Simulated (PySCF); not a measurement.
# Run report: Te³⁺, atomic calculation

System: Te³⁺, configuration 1s2 2s2 2p6 3s2 3p6 3d10 4s2 4p6 4d10 5s2 5p1, multiplicity 2.
Method: unrestricted HF, aug-cc-pVQZ-PP with ECP28, scalar-relativistic core potential (PySCF).

## The input
```python
from pyscf import gto, scf, dft, mp, cc
mol = gto.M(atom="Te 0 0 0", charge=3, spin=1, symmetry="D2h",
            basis="aug-cc-pVQZ-PP",
            ecp="aug-cc-pVQZ-PP")
mf = scf.UHF(mol)
mf.irrep_nelec = {'Ag': (4, 4), 'B1g': (1, 1), 'B2g': (1, 1), 'B3g': (1, 1), 'B1u': (1, 1), 'B2u': (2, 1), 'B3u': (1, 1)}
mf.kernel()
```

The script is an equivalent of what the driver set up; the driver started from orbitals of its own, so the log can be shorter than this script's would be, and it computed the properties (radii, ⟨L²⟩, response) afterwards. It held the occupations shell by shell, which the script's counts by irreducible representation don't always enforce.

Hardware: 1 CPU thread, shared host.

## Output (extracts)
```
damping factor = 0
level_shift factor = 0
DIIS = <class 'pyscf.scf.diis.CDIIS'>
diis_start_cycle = 1
diis_space = 10
diis_damp = 0
SCF conv_tol = 1e-09
SCF conv_tol_grad = None
number electrons alpha = 11  beta = 10
cycle= 1 E= -265.056599562209  delta_E= -0.00348  |g|= 0.0206  |ddm|= 0.106
cycle= 2 E= -265.056960177302  delta_E= -0.000361  |g|= 0.007  |ddm|= 0.0306
cycle= 3 E= -265.05700932634  delta_E= -4.91e-05  |g|= 0.000406  |ddm|= 0.0162
cycle= 4 E= -265.057009488211  delta_E= -1.62e-07  |g|= 5.73e-05  |ddm|= 0.00121
cycle= 5 E= -265.057009490101  delta_E= -1.89e-09  |g|= 1.36e-05  |ddm|= 0.000149
cycle= 6 E= -265.057009490158  delta_E= -5.66e-11  |g|= 1.14e-06  |ddm|= 4.26e-05
converged SCF energy = -265.057009490158  <S^2> = 0.75772029  2S+1 = 2.0077054
```

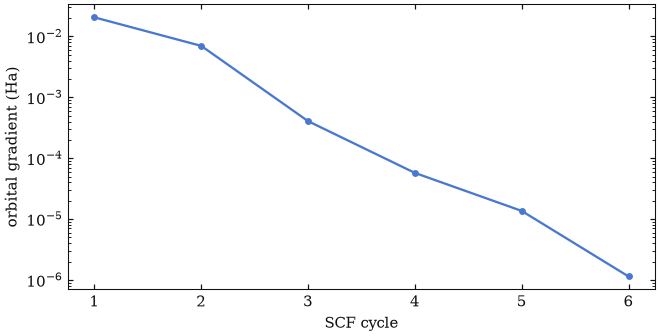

Fig. 1: Convergence: orbital gradient against the SCF cycle. The residual falls at every step. It goes from 0.021 to 1.1×10⁻⁶ in 6 steps.

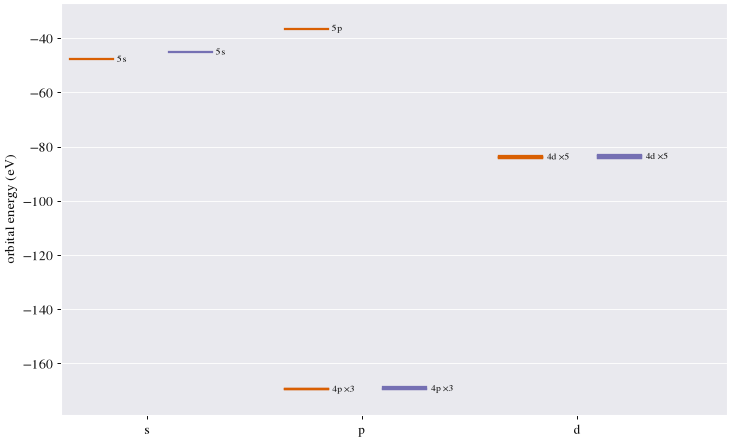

Fig. 2: Orbital energies of the mean field, from the top down to −169.6 eV, by angular momentum, α spin at the left of each column and β at the right; ×n counts the orbitals under one label. The highest filled orbital is 5p α at −36.5 eV, the lowest empty one p α at −26.6 eV.

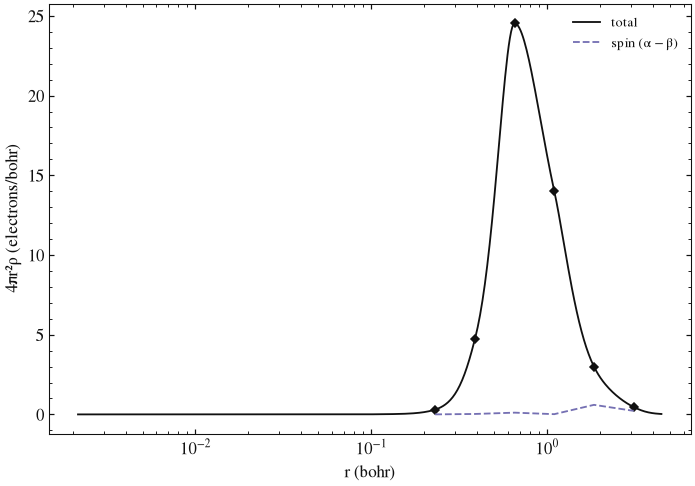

Fig. 3: Spherically averaged radial density 4πr²ρ of the mean field (valence electrons alone, under a core potential) and its spin part; markers are the stored points, which are sparse, and the line is a monotone interpolation between them. The largest stored value is 24.5 electrons/bohr at r = 0.65 bohr. Root-mean-square radii of the shells: 4s 0.819, 4p 0.882, 4d 1.03, 5s 2.07, 5p 2.39 bohr.

## Results in brief

```
                                                quantity                    value
                                                 outcome                converged
total energy (valence electrons, under a core potential)      −265.057009 hartree
                                                    ⟨S²⟩                    0.758
                                                    ⟨L²⟩                     2.02
                                          SCF iterations                        6
                                                CPU time  1.6 s (integrals apart)
```
